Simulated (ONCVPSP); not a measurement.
# Pseudopotential generation for arsenic: ONCV, PBE

Do these settings give a usable potential? It is generated, then checked for transferability, scattering, ghosts and hardness.

Program: ONCVPSP 4.0.1. Reference atom: PBE, scalar-relativistic, spherical and spin-unpolarised. All values are calculated.

## (1) Starting point

Typed settings, in words:

| Quantity | Value |
| --- | --- |
| element | arsenic (As, Z = 33) |
| type | optimised norm-conserving Vanderbilt (ONCV) |
| frozen core | [Ar] |
| valence charge | 15 |
| reference configuration | 3d10 4s2 4p3 |
| partial waves | 4s: rc 1.60 bohr, ncon 3, nbas 6, qcut 4.1 1/bohr, 2 projectors, debl 2.5 Ha; 4p: rc 1.55 bohr, ncon 4, nbas 8, qcut 6.2 1/bohr, 2 projectors, debl 2.6 Ha; 3d: rc 1.10 bohr, ncon 5, nbas 10, qcut 11.4 1/bohr, 2 projectors, debl 2.2 Ha |
| local potential | polynomial inside 0.80 bohr (lpopt 2, dvloc0 0 Ha) |
| core correction | Teter function, fcfact 5.75, rcfact 1.25 |

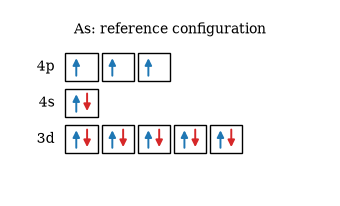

The outer shells as boxes. The arrows follow Hund's rule for the drawing; the calculation itself is spin-unpolarised.

The nodes and maxima of the atom's own shells, from an earlier all-electron run, set the scale for the radii.

All-electron outer shells of the reference configuration (PBE, scalar-relativistic, ld1.x):

```tsv
shell	level (eV)	outermost node (bohr)	outermost maximum (bohr)
3s	-190.31	0.25	0.52
3p	-133.68	0.22	0.52
3d	-40.65	–	0.47
4s	-14.49	0.73	1.61
4p	-5.19	0.78	2.00
```

## (2) Generation

As.dat

```
# ATOM AND REFERENCE CONFIGURATION
# atsym  z   nc   nv     iexc    psfile
  As 33.00    5    3        4      upf
#
#   n    l    f
    1    0    2.00
    2    0    2.00
    2    1    6.00
    3    0    2.00
    3    1    6.00
    3    2   10.00
    4    0    2.00
    4    1    3.00
#
# PSEUDOPOTENTIAL AND OPTIMIZATION
# lmax
    2
#
#   l,   rc,      ep,       ncon, nbas, qcut
    0    1.60    0.00    3    6    4.10
    1    1.55    0.00    4    8    6.20
    2    1.10    0.00    5   10   11.40
#
# LOCAL POTENTIAL
# lloc, lpopt,  rc(5),   dvloc0
    4    2    0.80    0.00
#
# VANDERBILT-KLEINMAN-BYLANDER PROJECTORs
# l, nproj, debl
    0    2    2.50
    1    2    2.60
    2    2    2.20
#
# MODEL CORE CHARGE
# icmod, fcfact, rcfact
    3    5.75    1.25
#
# LOG DERIVATIVE ANALYSIS
# epsh1, epsh2, depsh
   -3.00    5.00    0.02
#
# OUTPUT GRID
# rlmax, drl
    6.00    0.01
#
# TEST CONFIGURATIONS
# ncnf
    4
# nvcnf
#   n    l    f
    3
    3    2   10.00
    4    0    2.00
    4    1    2.00
#
    3
    3    2   10.00
    4    0    2.00
    4    1    1.00
#
    3
    3    2   10.00
    4    0    2.00
    4    1    0.00
#
    3
    3    2   10.00
    4    0    1.00
    4    1    3.00
#
```

Command:

```
$ oncvpsp.x < As.dat > As.out
```

The output, As.out (without the consistency checks and plot data):

```text
ONCVPSP  (Optimized Norm-Conservinng Vanderbilt PSeudopotential)
scalar-relativistic version 4.0.1

#   n    l    f        energy (Ha)
    1    0    2.00    -4.3068475E+02
    2    0    2.00    -5.4637418E+01
    2    1    6.00    -4.7908348E+01
    3    0    2.00    -6.9936029E+00
    3    1    6.00    -4.9125576E+00
    3    2   10.00    -1.4936966E+00
    4    0    2.00    -5.3265325E-01
    4    1    3.00    -1.9091332E-01

Reference configufation results
  iterations    23
  all-electron total energy (Ha)   -2.26080651D+03

Begin loop to  construct optimized pseudo wave functions
and semi-local pseudopoentials for all angular momenta

   Wellstate for l =  0  n =  6
     eigenvalue =   1.9673
     asymptotic potential =   2.4673
     half-point radius =  3.8022

Calculating optimized projector #   1

 for l=   0

    Fraction of norm inside rc  0.352293
    Optimizing pswf for qcut=   4.10 a_B^-1,  ecut=   8.41 Ha
    Residual kinetic energy error=  1.92D-03 Ha

    Energy error per electron        Cutoff
         Ha          eV             Ha
         0.01000     0.27211        6.29
         0.00100     0.02721       10.09
         0.00010     0.00272       33.39
         0.00001     0.00027       59.25

Calculating optimized projector #   2

 for l=   0

    Fraction of norm inside rc  0.094285
    Optimizing pswf for qcut=   4.10 a_B^-1,  ecut=   8.41 Ha
    Residual kinetic energy error=  5.38D-03 Ha

    Energy error per electron        Cutoff
         Ha          eV             Ha
         0.01000     0.27211        7.70
         0.00100     0.02721       15.27
         0.00010     0.00272       33.48
         0.00001     0.00027       70.70

   Wellstate for l =  1  n =  6
     eigenvalue =   2.4091
     asymptotic potential =   2.9091
     half-point radius =  3.7111

Calculating optimized projector #   1

 for l=   1

    Fraction of norm inside rc  0.154411
    Optimizing pswf for qcut=   6.19 a_B^-1,  ecut=  19.17 Ha
    Residual kinetic energy error=  4.52D-05 Ha

    Energy error per electron        Cutoff
         Ha          eV             Ha
         0.01000     0.27211        2.55
         0.00100     0.02721        8.42
         0.00010     0.00272       12.12
         0.00001     0.00027       74.79

Calculating optimized projector #   2

 for l=   1

    Fraction of norm inside rc  0.105943
    Optimizing pswf for qcut=   6.19 a_B^-1,  ecut=  19.17 Ha
    Residual kinetic energy error=  5.38D-03 Ha

    Energy error per electron        Cutoff
         Ha          eV             Ha
         0.01000     0.27211        9.26
         0.00100     0.02721       84.86
         0.00010     0.00272      112.32
         0.00001     0.00027      143.93

   Wellstate for l =  2  n =  4
     eigenvalue =   0.7063
     asymptotic potential =   1.2063
     half-point radius =  2.8735

Calculating optimized projector #   1

 for l=   2

    Fraction of norm inside rc  0.889287
    Optimizing pswf for qcut=  11.40 a_B^-1,  ecut=  64.94 Ha
    Residual kinetic energy error=  7.29D-03 Ha

    Energy error per electron        Cutoff
         Ha          eV             Ha
         0.01000     0.27211       63.21
         0.00100     0.02721      253.90
         0.00010     0.00272      313.49
         0.00001     0.00027      342.92

Calculating optimized projector #   2

 for l=   2

    Fraction of norm inside rc  0.054622
    Optimizing pswf for qcut=  11.40 a_B^-1,  ecut=  64.94 Ha
    Residual kinetic energy error=  2.25D-03 Ha

    Energy error per electron        Cutoff
         Ha          eV             Ha
         0.01000     0.27211       56.93
         0.00100     0.02721       70.56
         0.00010     0.00272      166.83
         0.00001     0.00027      336.21

Construct Vanderbilt / Kleinmman-Bylander projectors

B matrix Hermiticity error, ll=   0
   1   2   -1.6352E-04

  Orthonormal projector coefficients  1.0736E+01  1.1071E+00

B matrix Hermiticity error, ll=   1
   1   2   -1.2661E-04

  Orthonormal projector coefficients  1.0057E+01  2.3811E+00

B matrix Hermiticity error, ll=   2
   1   2    3.2908E-04

  Orthonormal projector coefficients -1.7700E+01 -7.4331E+00

Model core correction analysis
  based on d2Exc/dn_idn_j

d2excae - all-electron derivatives

   -3.593891D-02   -5.796840D-03   -2.811461D-03
   -5.796507D-03   -3.124703D-02   -2.436467D-02
   -2.811369D-03   -2.436428D-02   -2.496708D-02

d2excps - pseudofunction derivatives with no core correction

   -5.490492D-02   -6.362595D-03   -2.779220D-03
   -6.362158D-03   -3.213924D-02   -2.483531D-02
   -2.779143D-03   -2.483530D-02   -2.516850D-02

rms 2nd derivative error    6.338873E-03

rmatch, rhocmatch    0.4904   66.2071

Teter function model core charge with specified parameters

d2excps - pseudofunction derivatives with core correction

   -4.704327D-02   -6.282601D-03   -2.761626D-03
   -6.282154D-03   -3.212714D-02   -2.483051D-02
   -2.761546D-03   -2.483050D-02   -2.516656D-02

rms 2nd derivative error    3.727263E-03

Pseudoatom total energy -106.793525

Diagnostic tests using Vanderbilt-Kleinman-Bylander pseudopotentials
  1 or more projectors used as specified by nproj input data

   l    rcore       rmatch      e in        delta e   norm test  slope test

   0   1.6030637   1.6517362  -0.5326533   0.0000301   1.0000453   1.0013985
   0   1.6030637   1.6517362   1.9673468   0.0000691   0.9998380   0.9998380

   1   1.5558255   1.6030637  -0.1909133   0.0000029   1.0000284   1.0000200
   1   1.5558255   1.6030637   2.4090867   0.0000123   1.0002980   1.0002980

   2   1.1063078   1.1398977  -1.4936966  -0.0000139   1.0002316   1.0002600
   2   1.1063078   1.1398977   0.7063034   0.0000293   1.0003919   1.0003919

 Testing for bound ghosts
   n   l    E NL Schr. Eq   E Basis Diag.   E Cutoff

   1   0       -0.532623       -0.526770     48.59

   2   1       -0.190910       -0.154239    123.93

   3   2       -1.493711       -1.493345    453.54

 Testing for highly-localized positive-energy ghosts
       l    <radius>/rc     E Basis Diag.   E Cutoff

       0        0.245949        1.685910     48.59  WARNING - GHOST(+)

       1        0.769628        5.343202    123.93  WARNING - GHOST(+)

Test configuration 0

   n   l     f        eae           eps        diff
   1   0  2.0000 -430.68474654
   2   0  2.0000  -54.63741766
   2   1  6.0000  -47.90834793
   3   0  2.0000   -6.99360286
   3   1  6.0000   -4.91255763
   3   2 10.0000   -1.49369658   -1.49371051   -1.39D-05
   4   0  2.0000   -0.53265325   -0.53262317    3.01D-05
   4   1  3.0000   -0.19091332   -0.19091041    2.90D-06

    Total energies and differences
      AE_ref= -2.26080651D+03  AE_tst= -2.26080651D+03  dif=  0.00D+00
      PS_ref= -1.06793525D+02  PS_tst= -1.06793525D+02  dif= -9.09D-13
      PSP excitation error=  9.09D-13

Test configuration 1

   n   l     f        eae           eps        diff
   1   0  2.0000 -431.04793338
   2   0  2.0000  -54.99773572
   2   1  6.0000  -48.26903610
   3   0  2.0000   -7.35274464
   3   1  6.0000   -5.27167127
   3   2 10.0000   -1.85213267   -1.85023583    1.90D-03
   4   0  2.0000   -0.85830378   -0.85821044    9.33D-05
   4   1  2.0000   -0.49022998   -0.49022623    3.74D-06

    Total energies and differences
      AE_ref= -2.26080651D+03  AE_tst= -2.26047028D+03  dif=  3.36D-01
      PS_ref= -1.06793525D+02  PS_tst= -1.06457249D+02  dif=  3.36D-01
      PSP excitation error= -4.72D-05

Test configuration 2

   n   l     f        eae           eps        diff
   1   0  2.0000 -431.48242963
   2   0  2.0000  -55.42607330
   2   1  6.0000  -48.69813149
   3   0  2.0000   -7.77848885
   3   1  6.0000   -5.69728781
   3   2 10.0000   -2.27619489   -2.27083672    5.36D-03
   4   0  2.0000   -1.22918273   -1.22884383    3.39D-04
   4   1  1.0000   -0.83306953   -0.83293435    1.35D-04

    Total energies and differences
      AE_ref= -2.26080651D+03  AE_tst= -2.25981179D+03  dif=  9.95D-01
      PS_ref= -1.06793525D+02  PS_tst= -1.05798712D+02  dif=  9.95D-01
      PSP excitation error= -9.68D-05

Test configuration 3

   n   l     f        eae           eps        diff
   1   0  2.0000 -431.97662462
   2   0  2.0000  -55.91023323
   2   1  6.0000  -49.18349980
   3   0  2.0000   -8.25834629
   3   1  6.0000   -6.17686237
   3   2 10.0000   -2.75313011   -2.74244557    1.07D-02
   4   0  2.0000   -1.63281311   -1.63148548    1.33D-03

    Total energies and differences
      AE_ref= -2.26080651D+03  AE_tst= -2.25879371D+03  dif=  2.01D+00
      PS_ref= -1.06793525D+02  PS_tst= -1.04780923D+02  dif=  2.01D+00
      PSP excitation error=  1.95D-04

Test configuration 4

   n   l     f        eae           eps        diff
   1   0  2.0000 -431.11162291
   2   0  2.0000  -55.05927492
   2   1  6.0000  -48.33045542
   3   0  2.0000   -7.41571731
   3   1  6.0000   -5.33436056
   3   2 10.0000   -1.91318813   -1.91280214    3.86D-04
   4   0  1.0000   -0.89156643   -0.89142530    1.41D-04
   4   1  3.0000   -0.51681430   -0.51672169    9.26D-05

    Total energies and differences
      AE_ref= -2.26080651D+03  AE_tst= -2.26009884D+03  dif=  7.08D-01
      PS_ref= -1.06793525D+02  PS_tst= -1.06085860D+02  dif=  7.08D-01
      PSP excitation error= -3.45D-06
```

It took 3 s on 1 thread, shared host.

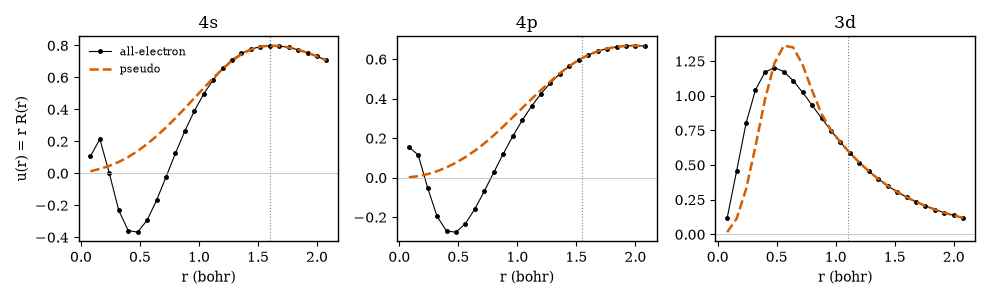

All-electron and pseudo partial waves (4s, 4p, 3d), with the matching radii dotted. The curves join 26 sampled radii, too few to resolve the innermost nodes.

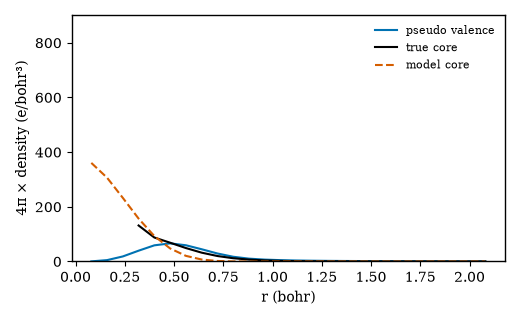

Valence density, true core and model core. The true core is left out near the nucleus, where the program caps it.

## (3) The configuration tests of the same run

The tests as a table, with energies relative to 3d10 4s2 4p3.

```tsv
valence configuration	charge	ΔE all-electron (eV)	error AE − PS (meV)
3d10 4s2 4p2	+1	9.149	-1.3
3d10 4s2 4p1	+2	27.068	-2.6
3d10 4s2 4p0	+3	54.771	+5.3
3d10 4s1 4p3	+1	19.256	-0.1
```

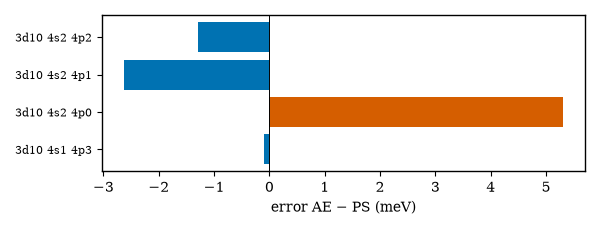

Error of the potential in each test configuration.

## (4) Scattering by logarithmic derivatives

Taken from the files of the generation run. The phase is arctan(r·R′/R) of the radial function R, unwrapped, with energies in Ha. A pole is an energy at which the radial function vanishes at the test radius. The pseudo phase is shifted by a multiple of π to meet the all-electron one at the reference energy. Levels narrower than the energy grid can be missing from the poles. The last column is the largest difference on the grid between −0.5 and +0.5 Ha.

```tsv
channel	radius (bohr)	reference (Ha)	poles AE	poles PS	window around the reference with phases within 0.05 rad (Ha)	largest difference near zero (rad)
s	1.62	-0.53	2.46	2.46	the whole range	0.000
p	1.57	-0.19	3.83	3.74	below 4.5	0.001
d	1.12	-1.49	-0.66	-0.66	the whole range	0.000
```

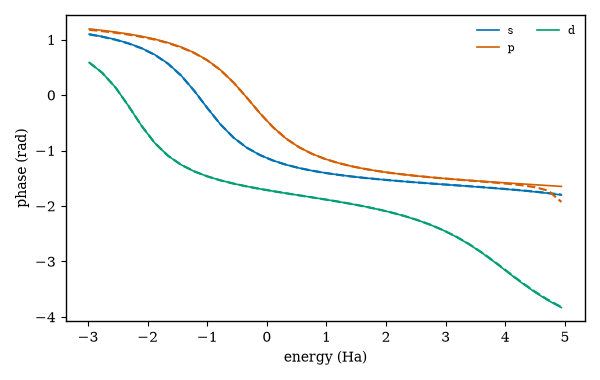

Phases by channel: all-electron solid, pseudo dashed.

## (5) Plane-wave cutoff and ghosts

From the same output: the cutoffs (Ha) at which the residual kinetic energy of the hardest occupied pseudo-wave falls to 1 and 0.1 mHa per electron are 254 Ha and 313 Ha.

The program's own ghost test: no bound ghost flagged; GHOST(+) flagged for s at 45.9 eV, p at 145.4 eV.

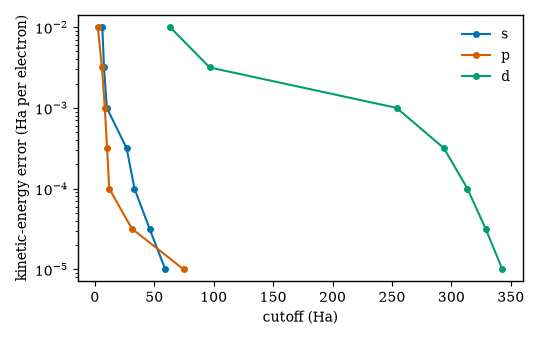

Convergence profile of the first projector's wave in each channel.

## (6) Summary of results

```
                                                quantity                       value
  cutoffs for 1 and 0.1 mHa per electron, occupied waves           254 Ha and 313 Ha
                                            bound ghosts                  none found
                                          GHOST(+) flags     s at 46 eV, p at 145 eV
                            largest test error (AE − PS)  +5.3 meV, for 3d10 4s2 4p0
largest phase difference near zero energy, channels read                   0.001 rad
 rms error of d²Exc/dn², without and with the model core           6.34 and 3.73 mHa
```

The worst unpolarised test, 3d10 4s2 4p0, is off by 5.3 meV on 54.8 eV; by total energies transferability rates as good. The potential is very hard: the looser tolerance needs 254 Ha. At the looser tolerance the 3d wave is the slowest; 4s needs 10 Ha. It is free of bound ghosts as far as tested. Near zero energy the phases of the channels with partial waves agree within 0.001 rad. The program also flags highly localised states, GHOST(+) (s, p).
